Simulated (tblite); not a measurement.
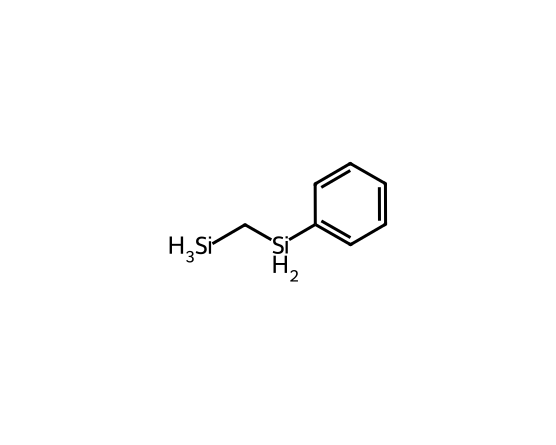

The drawing above gives the connectivity. The geometry was computed by an optimisation with GFN2-xTB. A GFN2-xTB frequency run at this geometry shows a minimum.

What does the molecule look like in three dimensions?

Formula C7H12Si2. SMILES: `[SiH3]C[SiH2]c1ccccc1`. Independent rings (smallest set): 1 of 6 members, 1 of them aromatic. Among its groups: Si–H bond. This geometry has C1 symmetry. Coordination: 2 Si tetrahedral; 1 C tetrahedral; 6 C trigonal planar.

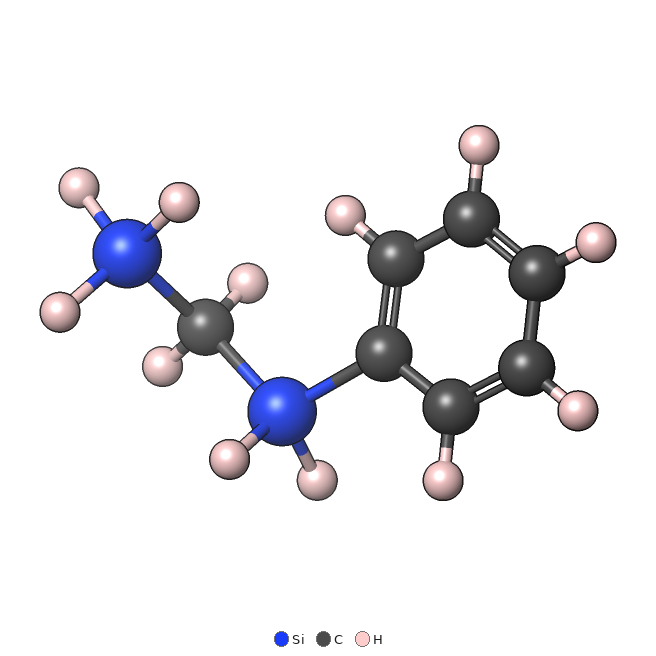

The GFN2-xTB harmonic vibrations run behind this (21 atoms in its input) needed 1.3 s (wall time) on one thread of Intel Xeon Platinum 8488C, with a peak memory of 0.18 GiB. The host was shared with other jobs, which can slow a run.
